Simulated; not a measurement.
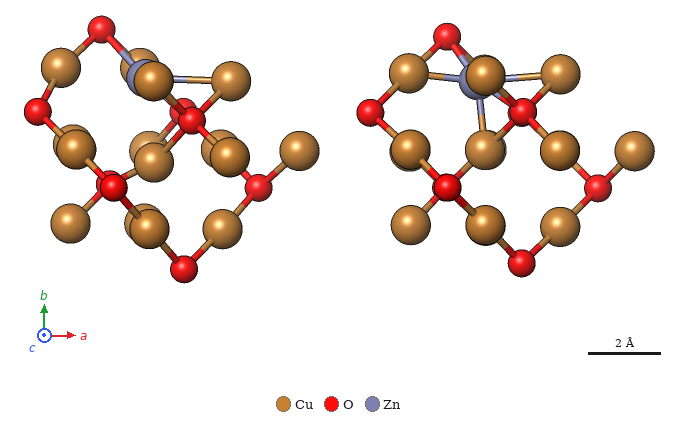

Two geometries of a defect cell of composition Cu32O16Zn (cell charge +2), drawn at one scale. One is the start of a relaxation, the other its converged end. A ball-and-stick model of the atoms within 4.2 Å of the atom that moves most (axes of the cell of the calculation (origin shifted)), seen along the c axis.

Level of theory: DFT, PBEsol, PAW, plane waves. Set-up: plane-wave cutoff 420 eV; k-point mesh 1 × 1 × 1; mesh shifted by (0.25, 0.25, 0.25); collinear spin; atoms relaxed in a fixed cell; force threshold 0.03 eV/Å; at most 80 steps.

Which geometry has the lower energy?

The left one is the relaxed one. A Cu atom moves most: 0.46 Å along [1 −2 1]. Largest moves by element: Cu 0.46 Å, O 0.37 Å, Zn 0.21 Å. The lattice vectors keep their values. Some distances before and after: Cu–Zn 1.921 → 2.387 Å, O–Zn 1.753 → 2.205 Å, Cu–Zn 1.946 → 2.384 Å, O–Zn 1.957 → 2.191 Å. Bond angles that change, for instance: O–Cu–O 178.9° → 161.3°, O–Cu–O 178.2° → 163.7°, Cu–O–Cu 110.5° → 123.4°. Over 5 geometry steps the energy falls by 4.818 eV per cell of the calculation. Largest force component: 8 eV/Å at the start, 0.0083 eV/Å at the end. The program noted that the starting moments weren't kept.

Limits of the set-up: the periodic images lie only 8.4 Å apart, so the values are limited by the cell's size; the cell is charged, on a uniform background, and energies carry no finite-size correction.

Timing: the PBEsol relaxation behind this (49 atoms in its input) needed 6.9 s (wall time) on one NVIDIA GB200 GPU, with 8 threads of Arm Neoverse V2. The command was `dft run in.yaml --threads 8 --pin off --max-ram 118750MiB --runs-dir r --events-out ev --progress --plain --backend cuda --devices 0, --max-vram 170GiB`. The host was shared with other jobs. The program was a development build.
